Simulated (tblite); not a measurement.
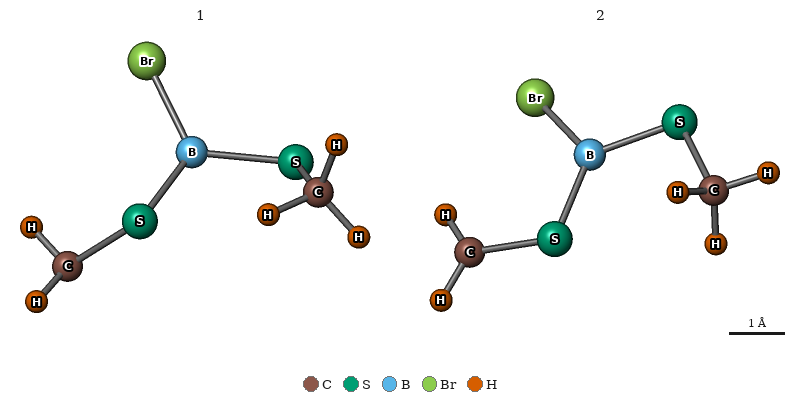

Two geometries of C2H5BBrS2 (multiplicity 2), drawn at one scale. One is the start of a relaxation, the other its converged end. Style: ball-and-stick. Shown at a tilt.

Computed with tblite, GFN2-xTB geometry optimisation, gas phase. 

> Which one is relaxed?

Structure 2 is the relaxed one. An S atom moves most after the best rigid fit: 0.97 Å. By element the largest moves are S 0.97 Å, H 0.87 Å, Br 0.81 Å, C 0.30 Å, B 0.18 Å. Among the contacts that change: C–S 1.813 → 1.691 Å, B–S 1.899 → 1.791 Å, B–Br 1.965 → 1.893 Å, B–S 1.888 → 1.819 Å. Bond angles that change, for instance: H–C–H 112.7° → 121.9°, S–C–H 107.4° → 116.2°, S–C–H 113.3° → 121.9°. Among other motions, groups turn about C–S by about 80°, B–S by about 60°, B–S by about 45°. The energy falls by 1.088 eV in 108 geometry steps. Cost: 0.71 s on 1 thread of Arm Neoverse V1 (shared host).
